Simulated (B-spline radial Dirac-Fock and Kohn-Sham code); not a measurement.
Pu⁶⁷⁺, configuration [Ar] 3d9. Level of theory: the spherical Dirac–Fock density (average of configuration), S by Waller and Hartree; calculated with a B-spline radial code.

Predict the main features of the following plot. The X-ray form factor f and the incoherent scattering function S against Q.

f starts at 27, the number of electrons, falls to half near Q = 35.1 Å⁻¹, and is 26.3 at Q = 6.28 Å⁻¹ and 24.3 at Q = 12.6 Å⁻¹. S rises from 0 to 0.596 at Q = 6.28 Å⁻¹ and tends to 27. The initial fall is set by Σ⟨r²⟩ = 0.386 bohr².

The result:

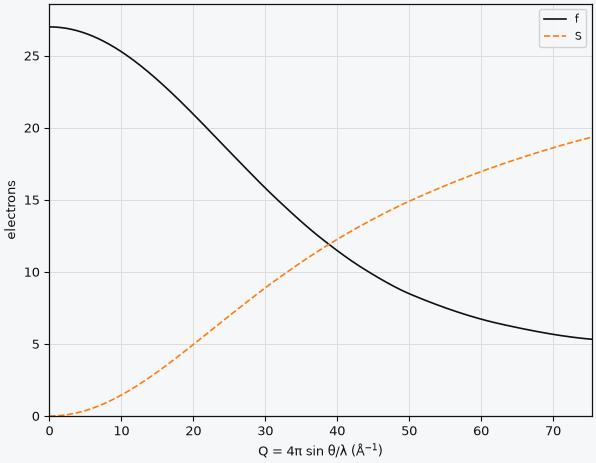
